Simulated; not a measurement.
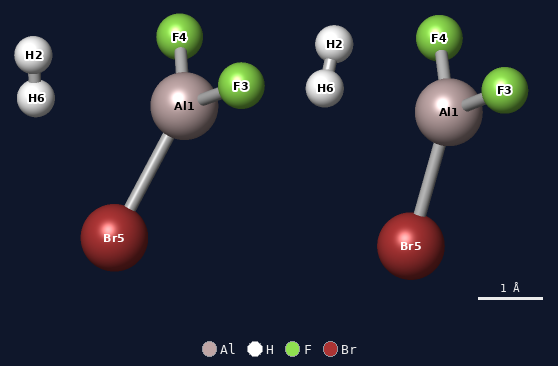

Two geometries of AlH$_{2}$BrF$_{2}$, drawn at one scale. One is the start of a relaxation, the other its converged end. A ball-and-stick model, seen at a tilt.

Method: RHF/def2-SVP. Settings: no spin polarisation; force threshold 0.03 eV/Å; at most 50 steps.

Q: Which one is relaxed?

A: The right one is the relaxed one. The run was meant to prepare an end point of a later path (reaction) calculation, from a guessed geometry; whether the relaxed structure still is that end point isn't judged here. H2 moves most after the best rigid fit: 0.48 Å. Largest moves by element: H 0.48 Å, Br 0.34 Å, F 0.33 Å, Al 0.26 Å. Among the contacts that change: Al1–H2 2.756 → 2.240 Å, Al1–H6 2.516 → 2.237 Å, Al1–Br5 2.355 → 2.231 Å, H2–H6 0.713 → 0.749 Å. Over 19 accepted moves (24 points after the start) the energy falls by 6.34 kcal/mol. The largest force component goes from 1.6 to 0.028 eV/Å. The line search rejected the trial steps at points 2, 6, 8, 21, 23 of the run, counted from 0. The forces were under the threshold at step 9 (counted from 0), but the run went on from there.

Limits of the set-up: the start holds two separate molecules, 2.5 Å apart at their closest, whose relative position is a soft coordinate and is computed without a dispersion correction; Hartree-Fock leaves out electron correlation.

Time and hardware: the run behind this (6 atoms in its input) took 38 s on one thread of Arm Neoverse V2, with a peak memory of 0.17 GiB. Command: `dft run input.yaml --threads 1 --pin off --max-ram 2048MiB --backend cpu --events-out ev --progress --plain --runs-dir out`. The host was shared, so the time is rough. The program was a development build.
